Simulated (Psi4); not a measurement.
## Energy and gradient calculation, with input and output: GaNH3 (part 1 of 2)

- system: GaNH3, multiplicity 2
- method: r2SCAN/def2-SVP, UKS (Psi4 1.11)

The geometry comes from this level: PBE0-D4/def2-TZVP.

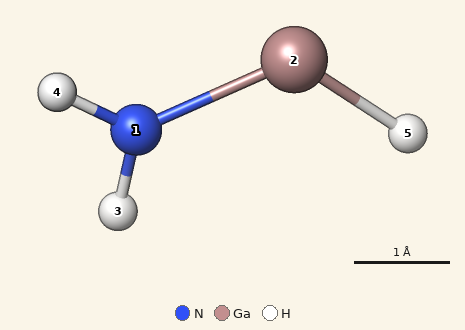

Fig. 1: The input geometry (ball-and-stick view, seen at a tilt; atoms are numbered from 1 in the order of the input). Sticks mark near contacts. Bond lengths as drawn: Ga–H 1.59 Å, Ga–N 1.83 Å and H–N 1.01 Å.

### The input (input.dat)
```
memory 1600 MB

molecule {
  0 2
  N     -0.211900    -0.684000     0.064700
  Ga     0.815500     0.782900     0.417000
  H     -0.946800    -0.701300    -0.625100
  H     -0.115200    -1.569300     0.532000
  H      0.508200     2.097900    -0.430100
  symmetry c1
}

set globals {
  basis def2-SVP
  reference uks
  scf_type df
  basis_guess true
}

energy_value = gradient("r2scan")
```

Machine: 1 thread of Intel Xeon (Granite Rapids), 64 GiB of memory available, shared host.

Run as:
```bash
psi4 -n 1 input.dat output.dat
```

### The program's output
```
Psi4 1.11 release

gradient() will perform analytic gradient computation.

  //>>>>>>>>>>>>>>>>>>>>>>>>>>>>>>>>>>>//
  //    Guess SCF, def2-sv_p_ Basis    //
  //<<<<<<<<<<<<<<<<<<<<<<<<<<<<<<<<<<<//

   => Loading Basis Set <=

    Name: DEF2-SV_P_
    Role: ORBITAL
    Keyword: BASIS

         ---------------------------------------------------------
                           SCF Castup computation
         ---------------------------------------------------------
                                   SCF
                              UKS Reference
                        1 Threads,   1525 MiB Core
         ---------------------------------------------------------

  ==> Geometry <==

    Molecular point group: c1
    Full point group: C1

    Geometry (in Angstrom), charge = 0, multiplicity = 2:

       Center              X                  Y                   Z               Mass
    ------------   -----------------  -----------------  -----------------  -----------------
         N           -0.824839142287    -1.198352364469    -0.274101045273    14.003074004430
         GA           0.202560857713     0.268547635531     0.078198954727    68.925573500000
         H           -1.559739142287    -1.215652364469    -0.963901045273     1.007825032230
         H           -0.728139142287    -2.083652364469     0.193198954727     1.007825032230
         H           -0.104739142287     1.583547635531    -0.768901045273     1.007825032230

  Running in c1 symmetry.

  Rotational constants: A =      5.00857  B =      0.34756  C =      0.32501 [cm^-1]
  Rotational constants: A = 150153.08461  B =  10419.73451  C =   9743.58766 [MHz]
  Nuclear repulsion =   95.419926874908640

  Charge       = 0
  Multiplicity = 2
  Electrons    = 41
  Nalpha       = 21
  Nbeta        = 20

  ==> Algorithm <==

  SCF Algorithm Type is DF.
  DIIS enabled.
  MOM disabled.
  Fractional occupation disabled.
  Guess Type is SAD.
  Energy threshold   = 1.00e-08
  Density threshold  = 1.00e-08
  Integral threshold = 1.00e-12

  ==> Primary Basis <==

  Basis Set: DEF2-SV_P_
    Blend: DEF2-SV_P_
    Number of shells: 24
    Number of basis functions: 52
    Number of Cartesian functions: 56
    Spherical Harmonics?: true
    Max angular momentum: 2

  ==> DFT Potential <==

   => LibXC <=

    Version 7.1.2

   => Composite Functional: R2SCAN <=

    r2SCAN Meta-GGA XC Functional  (0.1021/acs.jpclett.0c02405)

    Deriv               =              1
    GGA                 =           TRUE
    Meta                =           TRUE

    Exchange Hybrid     =          FALSE
    MP2 Hybrid          =          FALSE

   => Exchange Functionals <=

    1.0000   XC_MGGA_X_R2SCAN

   => Correlation Functionals <=

    1.0000   XC_MGGA_C_R2SCAN

   => LibXC Density Thresholds  <==

    XC_MGGA_C_R2SCAN:  1.00E-15
    XC_MGGA_X_R2SCAN:  1.00E-11

   => Molecular Quadrature <=

    Radial Scheme          =       TREUTLER
    Pruning Scheme         =           NONE
    Nuclear Scheme         =       TREUTLER

    Blocking Scheme        =         OCTREE
    BS radius alpha        =              1
    Pruning alpha          =              1
    Radial Points          =             75
    Spherical Points       =            302
    Total Points           =         109065
    Total Blocks           =            877
    Max Points             =            256
    Max Functions          =             52
    Weights Tolerance      =       1.00E-15

   => Loading Basis Set <=

    Name: (DEF2-SV_P_ AUX)
    Role: JKFIT
    Keyword: DF_BASIS_SCF

  ==> Integral Setup <==

  DFHelper Memory: AOs need 0.010 GiB; user supplied 0.775 GiB.
  SCF_SUBTYPE=INCORE selected. In-core MEM_DF algorithm will be used.
  Using in-core AOs.

  ==> MemDFJK: Density-Fitted J/K Matrices <==

    J tasked:                   Yes
    K tasked:                    No
    wK tasked:                   No
    Memory [MiB]:               794
    Algorithm:                 Core
    Schwarz Cutoff:           1E-12
    Mask sparsity (%):       0.3698
    Fitting Condition:        1E-10

   => Auxiliary Basis Set <=

  Basis Set: (DEF2-SV_P_ AUX)
    Blend: DEF2-UNIVERSAL-JKFIT
    Number of shells: 103
    Number of basis functions: 397
    Number of Cartesian functions: 524
    Spherical Harmonics?: true
    Max angular momentum: 5

  Cached 100.0% of DFT collocation blocks in 0.342 [GiB].

  Minimum eigenvalue in the overlap matrix is 2.6407119042E-02.
  Reciprocal condition number of the overlap matrix is 5.8293538824E-03.
    Using symmetric orthogonalization.

  ==> Pre-Iterations <==

  SCF Guess: Superposition of Atomic Densities via on-the-fly atomic UHF (no occupation information).

   -------------------------
    Irrep   Nso     Nmo
   -------------------------
     A         52      52
   -------------------------
    Total      52      52
   -------------------------

  ==> Iterations <==

                           Total Energy        Delta E     RMS |[F,P]|

   @DF-UKS iter SAD: -1977.63225101108060   -1.97763e+03   0.00000e+00
   @DF-UKS iter   1: -1979.20503801129439   -1.57279e+00   4.86431e-02 DIIS/ADIIS
   @DF-UKS iter   2: -1940.66371220271094    3.85413e+01   1.76368e-01 ADIIS
   @DF-UKS iter   3: -1978.72822021345883   -3.80645e+01   6.28541e-02 DIIS/ADIIS
   @DF-UKS iter   4: -1980.91340851008681   -2.18519e+00   1.02543e-02 DIIS/ADIIS
   @DF-UKS iter   5: -1980.87016111526714    4.32474e-02   1.09029e-02 DIIS/ADIIS
   @DF-UKS iter   6: -1981.03645805889073   -1.66297e-01   8.02891e-04 DIIS/ADIIS
   @DF-UKS iter   7: -1981.03704378625298   -5.85727e-04   1.76653e-04 DIIS/ADIIS
   @DF-UKS iter   8: -1981.03709203491621   -4.82487e-05   2.61155e-05 DIIS
   @DF-UKS iter   9: -1981.03709332642416   -1.29151e-06   8.67580e-06 DIIS
   @DF-UKS iter  10: -1981.03709356645982   -2.40036e-07   2.49107e-06 DIIS
   @DF-UKS iter  11: -1981.03709359607501   -2.96152e-08   6.00685e-07 DIIS
   @DF-UKS iter  12: -1981.03709359779509   -1.72008e-09   2.05147e-07 DIIS
   @DF-UKS iter  13: -1981.03709359791765   -1.22554e-10   5.93499e-08 DIIS
   @DF-UKS iter  14: -1981.03709359792560   -7.95808e-12   1.03995e-08 DIIS
   @DF-UKS iter  15: -1981.03709359792606   -4.54747e-13   3.79127e-09 DIIS
  Energy and wave function converged.

  ==> Post-Iterations <==

   Electrons on quadrature grid:
      Nalpha   =   20.9999968413 ; deviation = -3.159e-06
      Nbeta    =   19.9999984185 ; deviation = -1.581e-06
      Ntotal   =   40.9999952599 ; deviation = -4.740e-06

   @Spin Contamination Metric:   5.162548004E-03
   @S^2 Expected:                7.500000000E-01
   @S^2 Observed:                7.551625480E-01
   @S   Expected:                5.000000000E-01
   @S   Observed:                5.000000000E-01

    Orbital Energies [Eh]
    ---------------------

    Alpha Occupied:

       1A   -371.928545     2A    -45.704801     3A    -40.439930
       4A    -40.438463     5A    -40.436897     6A    -14.146448
       7A     -5.427097     8A     -3.697838     9A     -3.692368
      10A     -3.688486    11A     -0.797005    12A     -0.740876
      13A     -0.739165    14A     -0.736269    15A     -0.735566
      16A     -0.724911    17A     -0.448334    18A     -0.421251
      19A     -0.311204    20A     -0.227284    21A     -0.179100

    Alpha Virtual:

      22A     -0.050998    23A      0.034237    24A      0.081233
      25A      0.118281    26A      0.141995    27A      0.144465
      28A      0.267724    29A      0.285635    30A      0.336327
      31A      0.343661    32A      0.351518    33A      0.420173
      34A      0.475201    35A      0.596395    36A      0.633701
      37A      0.727629    38A      0.806777    39A      0.809594
      40A      0.920060    41A      0.932008    42A      1.044253
      43A      1.965733    44A      2.027619    45A      2.055208
      46A      2.075409    47A      2.130993    48A      2.149827
      49A      2.230595    50A      2.489981    51A      2.661747
      52A      2.730456

    Beta Occupied:

       1A   -371.927411     2A    -45.705113     3A    -40.439984
       4A    -40.437689     5A    -40.436624     6A    -14.145437
       7A     -5.426317     8A     -3.696677     9A     -3.690780
      10A     -3.688223    11A     -0.795366    12A     -0.737389
      13A     -0.735156    14A     -0.734445    15A     -0.731649
      16A     -0.722190    17A     -0.446177    18A     -0.405394
      19A     -0.293189    20A     -0.226873

    Beta Virtual:

      21A     -0.099935    22A     -0.026258    23A      0.047918
      24A      0.107520    25A      0.141609    26A      0.149796
      27A      0.157352    28A      0.291859    29A      0.302893
      30A      0.356143    31A      0.372499    32A      0.388373
      33A      0.437771    34A      0.504903    35A      0.606572
      36A      0.654016    37A      0.738222    38A      0.807902
      39A      0.830180    40A      0.925871    41A      0.941850
      42A      1.054906    43A      1.970777    44A      2.032325
      45A      2.062946    46A      2.082066    47A      2.132010
      48A      2.153455    49A      2.234492    50A      2.491268
      51A      2.669396    52A      2.737540

    Final Occupation by Irrep:
              A
    DOCC [    20 ]
    SOCC [     1 ]
    NA   [    21 ]
    NB   [    20 ]

  @DF-UKS Final Energy: -1981.03709359792606

   => Energetics <=

    Nuclear Repulsion Energy =             95.4199268749086400
    One-Electron Energy =               -2950.2134780246460650
    Two-Electron Energy =                 956.7940137355727757
    DFT Exchange-Correlation Energy =     -83.0375561837611684
    Empirical Dispersion Energy =           0.0000000000000000
    VV10 Nonlocal Energy =                  0.0000000000000000
    Total Energy =                      -1981.0370935979260594

  UHF NO Occupations:
  HONO-2 :   19  A 1.9989758
  HONO-1 :   20  A 1.9986934
  HONO-0 :   21  A 1.0000000
  LUNO+0 :   22  A 0.0013066
  LUNO+1 :   23  A 0.0010242
  LUNO+2 :   24  A 0.0001460
  LUNO+3 :   25  A 0.0000617

Computation Completed

  //>>>>>>>>>>>>>>>>>>>>>>>>>>>>>>>>>>>//
  //               R2SCAN              //
  //<<<<<<<<<<<<<<<<<<<<<<<<<<<<<<<<<<<//

   => Loading Basis Set <=

    Name: DEF2-SVP
    Role: ORBITAL
    Keyword: BASIS

         ---------------------------------------------------------
                                   SCF
                              UKS Reference
                        1 Threads,   1525 MiB Core
         ---------------------------------------------------------

  ==> Geometry <==

    Molecular point group: c1
    Full point group: C1

    Geometry (in Angstrom), charge = 0, multiplicity = 2:

       Center              X                  Y                   Z               Mass
    ------------   -----------------  -----------------  -----------------  -----------------
         N           -0.824839142287    -1.198352364469    -0.274101045273    14.003074004430
         GA           0.202560857713     0.268547635531     0.078198954727    68.925573500000
         H           -1.559739142287    -1.215652364469    -0.963901045273     1.007825032230
         H           -0.728139142287    -2.083652364469     0.193198954727     1.007825032230
         H           -0.104739142287     1.583547635531    -0.768901045273     1.007825032230

  Running in c1 symmetry.

  Rotational constants: A =      5.00857  B =      0.34756  C =      0.32501 [cm^-1]
  Rotational constants: A = 150153.08461  B =  10419.73451  C =   9743.58766 [MHz]
  Nuclear repulsion =   95.419926874908640

  Charge       = 0
  Multiplicity = 2
  Electrons    = 41
  Nalpha       = 21
  Nbeta        = 20

  ==> Algorithm <==

  SCF Algorithm Type is DF.
  DIIS enabled.
  MOM disabled.
  Fractional occupation disabled.
  Guess Type is SAD.
  Energy threshold   = 1.00e-08
  Density threshold  = 1.00e-08
  Integral threshold = 1.00e-12

  ==> Primary Basis <==
```

Timing: the Psi4 run behind this (5 atoms in its input) needed 16 s on one thread of Intel Xeon 6975P-C (Granite Rapids). The machine was shared with other jobs.
